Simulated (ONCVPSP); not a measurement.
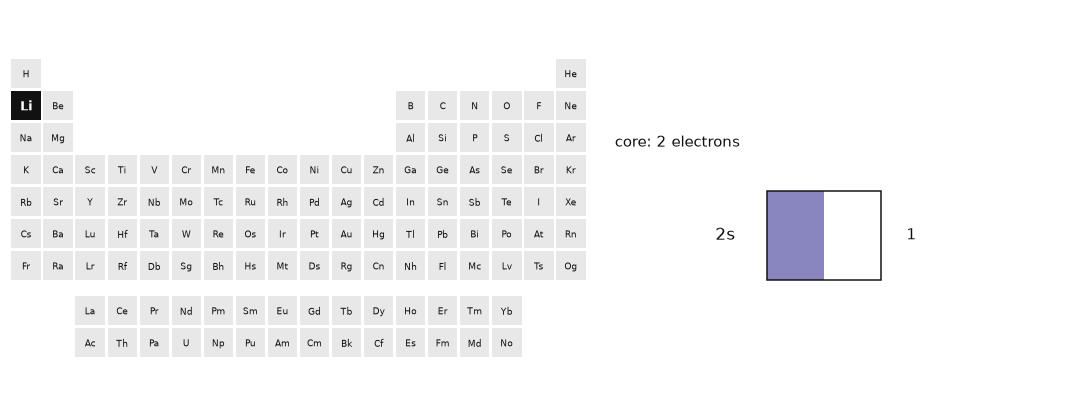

*Left, the place of lithium in the periodic table; right, the valence shells of the reference configuration: a box for each of the 2l + 1 orbitals, shaded by the share of the shell that is filled, with the electron count at the right.*

## Run report: Li, pseudopotential generation

System: lithium (Li, Z = 3), core [He], reference valence 2s1, valence charge 1.
Method: ONCV potential, PBE, scalar-relativistic, made with ONCVPSP 4.0.1.

Input file:
```
# ATOM AND REFERENCE CONFIGURATION
# atsym  z   nc   nv     iexc    psfile
  Li 3.00    1    1        4      upf
#
#   n    l    f
    1    0    2.00
    2    0    1.00
#
# PSEUDOPOTENTIAL AND OPTIMIZATION
# lmax
    1
#
#   l,   rc,      ep,       ncon, nbas, qcut
    0    1.76    0.00    4    9    3.60
    1    2.20    0.14    4    7    3.60
#
# LOCAL POTENTIAL
# lloc, lpopt,  rc(5),   dvloc0
    1    5    2.20    0.00
#
# VANDERBILT-KLEINMAN-BYLANDER PROJECTORs
# l, nproj, debl
    0    2    3.10
    1    0    2.00
#
# MODEL CORE CHARGE
# icmod, fcfact, rcfact
    3    4.25    1.45
#
# LOG DERIVATIVE ANALYSIS
# epsh1, epsh2, depsh
   -2.00    5.00    0.02
#
# OUTPUT GRID
# rlmax, drl
    6.00    0.01
#
# TEST CONFIGURATIONS
# ncnf
    2
# nvcnf
#   n    l    f
    1
    2    0    0.50
#
    2
    2    0    0.00
    2    1    1.00
#
```

Command:
```bash
oncvpsp.x < Li.dat > Li.out
```

Log (extracts):
```
ONCVPSP  (Optimized Norm-Conservinng Vanderbilt PSeudopotential)
scalar-relativistic version 4.0.1

ONCVPSP  (Optimized Norm-Conservinng Vanderbilt PSeudopotential)
scalar-relativistic version 4.0.1 03/01/2019

While it is not required under the terms of the GNU GPL, it is
suggested that you cite D. R. Hamann, Phys. Rev. B 88, 085117 (2013)
in any publication utilizing these pseudopotentials.

test_data: rc < rc(lloc) for l = 0.  Not allowed.
ERROR: test_data found   1 ERROR; stopping
```

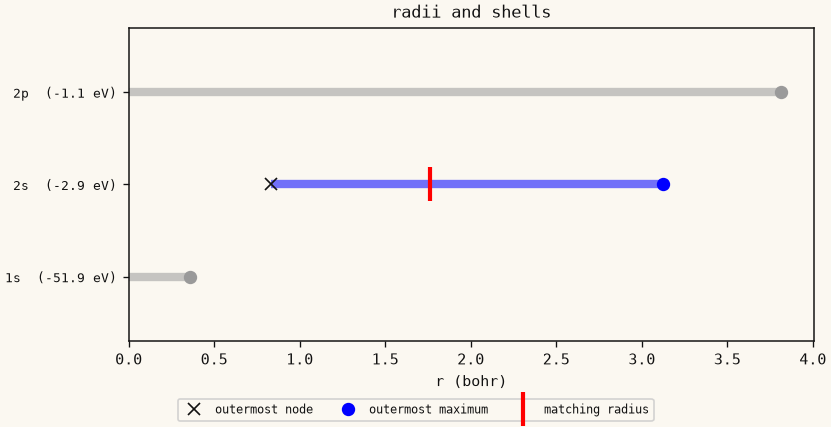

*Outer shells of the all-electron reference atom: each bar runs from the outermost node (or the nucleus) to the outermost maximum of u(r); the tick is the radius chosen for the pseudo-wave. Shells without a tick have no pseudo-wave of their own. Levels, nodes and maxima are from ld1.x, scalar-relativistic.*

- Radii against the shells: 2s: 1.76 bohr, between node and maximum.

What the run reported:

```tsv
quantity	value
outcome	refused by the program
hardware	1 CPU thread, shared host
```

What went wrong:

The generator stopped with the message “test_data: rc < rc(lloc) for l = 0. Not allowed.”. In words: the input breaks a rule of the program: no channel may have a smaller radius than the local channel.

Run time: the ONCVPSP run behind this lasted 0.01 s of wall time on one thread (processor not recorded).
